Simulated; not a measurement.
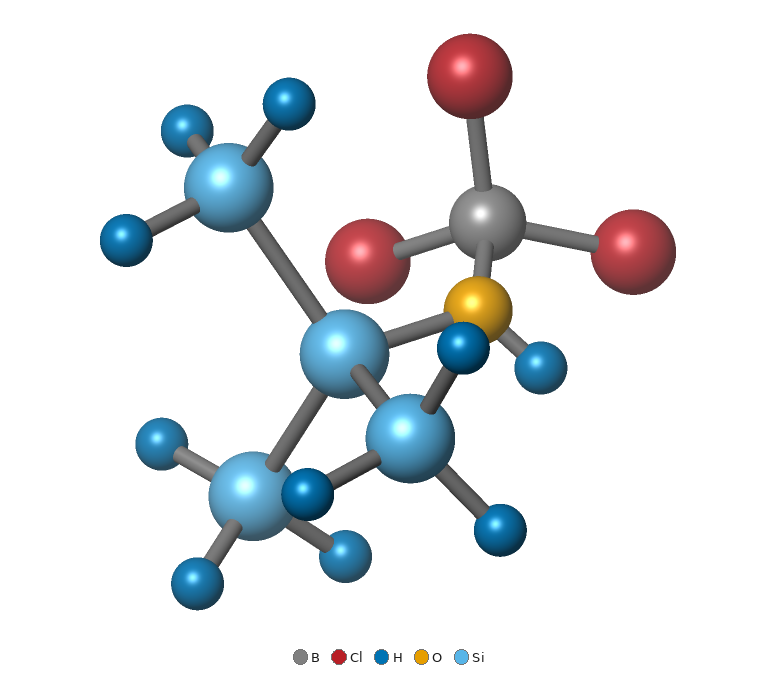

Ball-and-stick drawing of a structure.

Description:

Formula BCl₃H₁₀OSi₄. This geometry has C1 symmetry. Coordination, clear cases only: 1 B tetrahedral; 4 Si tetrahedral.

The parts below concern this one geometry. Atoms keep their numbers from picture to picture. Computed geometry: PBE0-D4/def2-TZVP optimisation.

## Shape

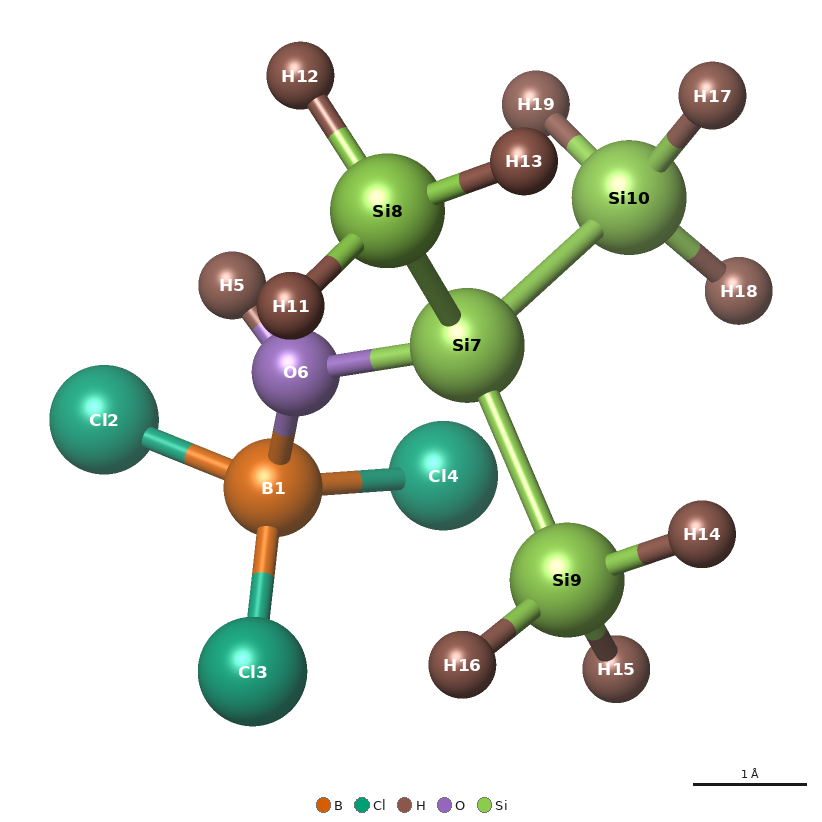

Give the bond lengths. Leave out bonds to hydrogen.

```
    bond  length (Å)
  B1–Cl2       1.821
  B1–Cl3       1.815
  B1–Cl4       1.833
   B1–O6       1.569
  O6–Si7       1.770
 Si7–Si8       2.344
 Si7–Si9       2.337
Si7–Si10       2.346
```

## Vibrations

Harmonic vibrations computed with RKS PBE0-D4/def2-TZVP at a stationary point of the same level.

List the wavenumbers.

51 modes: 36, 50, 66, 84, 86, 89, 101, 123, 135, 161, 194, 198, 220, 260, 301, 330, 358, 385, 422, 432, 462, 468, 517, 532, 542, 570, 575, 680, 712, 784, 808, 847, 851, 891, 920, 924, 927, 936, 936, 942, 1164, 2193, 2207, 2209, 2230, 2231, 2241, 2248, 2255, 2273, 3775 cm⁻¹.

## Charges

The questions are on Mulliken charges. Level of theory: RKS PBE0-D4/def2-TZVP.

Which atom carries the highest charge (most positive or least negative)?

H5 (0.35 e).

And the lowest?

O6 (−0.28 e).

Give the Mulliken charges atom by atom.

```
atom  value (e)
  B1       0.17
 Cl2      −0.19
 Cl3      −0.17
 Cl4      −0.18
  H5       0.35
  O6      −0.28
 Si7       0.19
 Si8      −0.01
 Si9       0.02
Si10       0.02
 H11       0.01
 H12       0.00
 H13       0.01
 H14      −0.01
 H15       0.04
 H16       0.02
 H17      −0.01
 H18       0.02
 H19       0.01
```

## Dipole moment

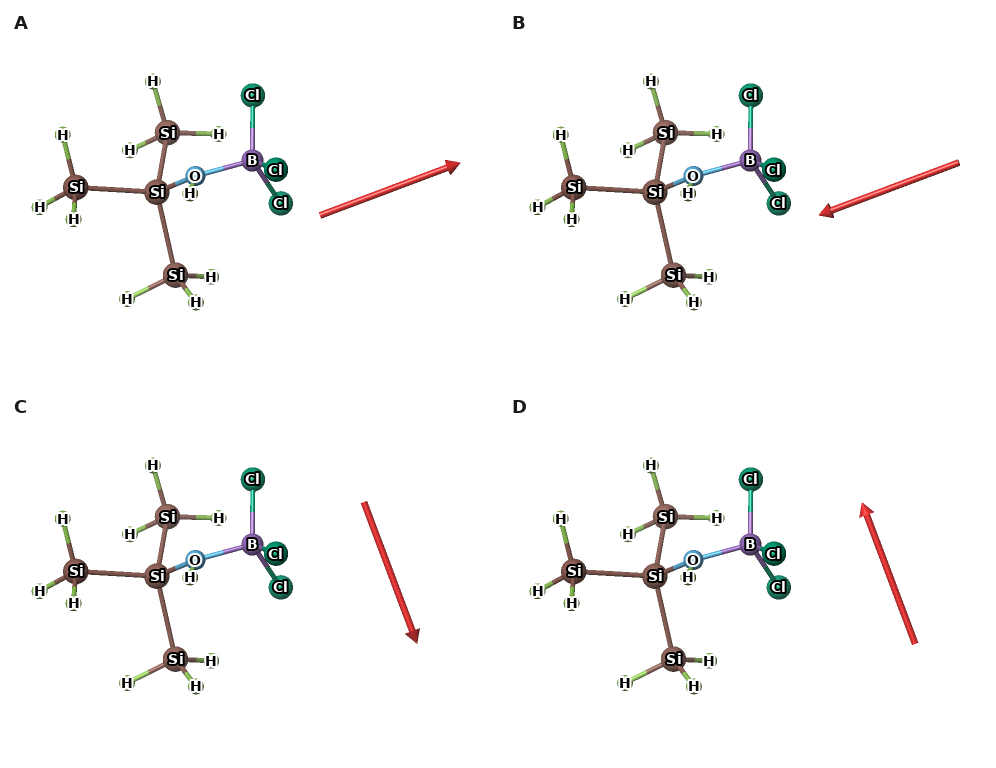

The same molecule four times, each with an arrow. Properties computed with RKS PBE0-D4/def2-TZVP.

Which arrow points along the dipole moment, from the negative to the positive end?

B. The dipole moment is 5.07 D.

Mulliken values depend strongly on the basis set and can even reverse the polarity of a bond.

Wall time of the runs with 19 atoms in the input: PBE0-D4/def2-TZVP, 22 s; PBE0-D4/def2-TZVP vibrational analysis, 2.1 min. They ran on one NVIDIA H100 GPU, with 4 threads of AMD EPYC 7R13. Launch command: `dft run in.yaml --threads 4 --pin off --events-out ev --progress --plain --max-ram 63488MiB --backend cuda --devices 0, --max-vram 37GiB`. This isn't a like-for-like benchmark. The hosts and some GPUs were shared with other jobs. The program was a development build.
